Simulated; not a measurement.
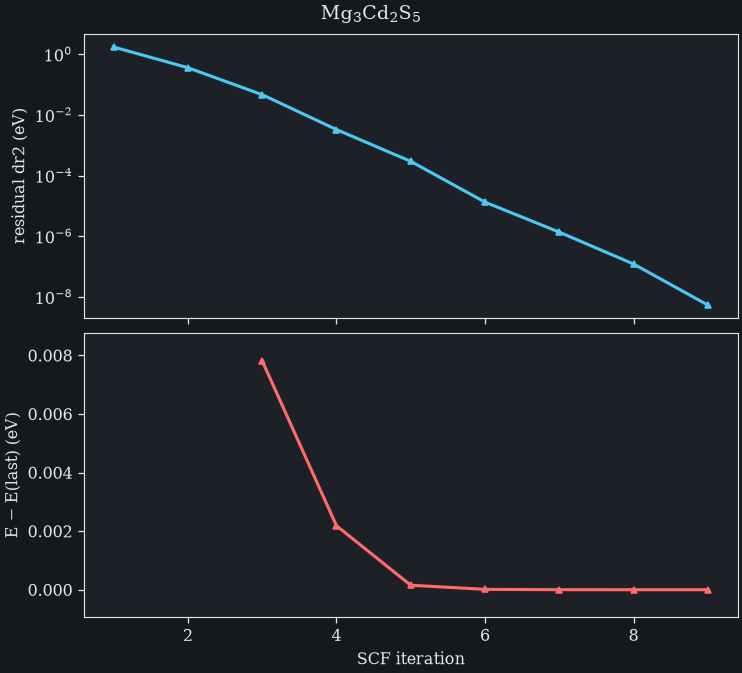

The plot shows the SCF iterations of a calculation: density residual dr2, Harris–Foulkes energy less its last value. The first two energies lie far off the scale and aren't drawn.

Mg3Cd2S5 (10 atoms in the cell), run with an electronic-structure code.

```
crystal:
  lattice:
    - [-1.8903258466, 1.8903258466, 13.3942276086]
    - [1.8903258466, -1.8903258466, 13.3942276086]
    - [1.8903258466, 1.8903258466, -13.3942276086]
  atoms:
    - { symbol: Mg, position: [0.5967511825, 0.5967511825, 0.0] }
    - { symbol: Mg, position: [0.4032488175, 0.4032488175, 0.0] }
    - { symbol: Mg, position: [0.0, 0.0, 0.0] }
    - { symbol: Cd, position: [0.1983874664, 0.1983874664, 0.0] }
    - { symbol: Cd, position: [0.8016125336, 0.8016125336, 0.0] }
    - { symbol: S, position: [0.6966067092, 0.6966067092, 0.0] }
    - { symbol: S, position: [0.3033932908, 0.3033932908, 0.0] }
    - { symbol: S, position: [0.9037803006, 0.9037803006, 0.0] }
    - { symbol: S, position: [0.5, 0.5, 0.0] }
    - { symbol: S, position: [0.0962196994, 0.0962196994, 0.0] }
basis:
  ecutwfc: 420
kpoints:
  mp_grid: { grid: [10, 10, 10] }
hamiltonian:
  xc: pbe
  hubbard: { sites: [{ species: Cd, l: p, u_eff: -5.0 }] }
scf:
  occupations: { method: gaussian, width: 0.02 }
  max_iter: 50
output:
  forces: true
  eigenvalues: true
  stress: true
```

Run as:
```bash
dft run input.yaml --threads 4 --pin off --max-ram 8192MiB --backend cpu --events-out ev --progress --plain --runs-dir out
```

**How did this run end?**

The run converged; it took 9 iterations. The residual falls at every step.

**What is the residual at the start and at the end?**

It starts near 2 and ends near 5 × 10⁻⁹ eV.

**Is anything amiss with this input?**

The input holds a fault (an enormous or negative U). The SCF closed all the same, which doesn't make the results meaningful for the real system.

Run time: the run behind this (10 atoms in its input) took 50 s of wall time on 4 threads of Intel Xeon at 2.5 GHz (Skylake/Cascade Lake), with a peak memory of 1.7 GiB. The host was shared, and the program was a development build.
